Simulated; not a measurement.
# States layer by layer in O/Os(0001)

The density of states of O/Os(0001), projected onto the atoms of each layer (PBE-D3(BJ), 7 × 7 k-points in the plane). Symbols along the top name the layers, the dashed line is the Fermi level. The brightest or darkest 1 % of values share one colour.

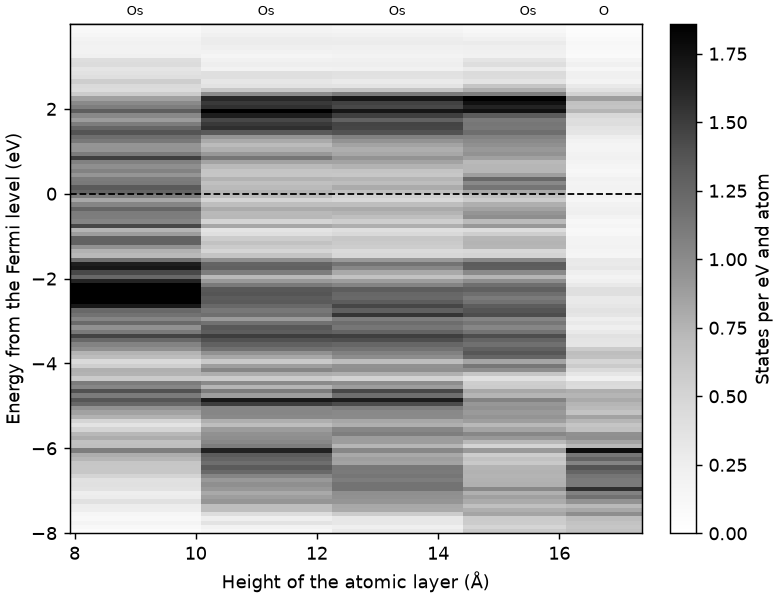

Within 1 eV of the Fermi level the Os layer at 9.0 Å has the most states, 1.10 per eV and atom, and the O layer at 16.7 Å the fewest, 0.18. There is one O atom to 13.0 Å² of surface. O sits on the upper face alone, in hcp hollows; whether it would rather sit elsewhere isn't told here. The lower face is bare. Spin–orbit coupling is left out.

Values given without a source come from calculations.

The run (relaxation of atoms and DOS, PBE-D3(BJ), Os8O, 18 atoms, k-mesh 7×7×1, cutoff 420 eV) took 5.4 min on 4 threads of Arm Neoverse V2, shared host.
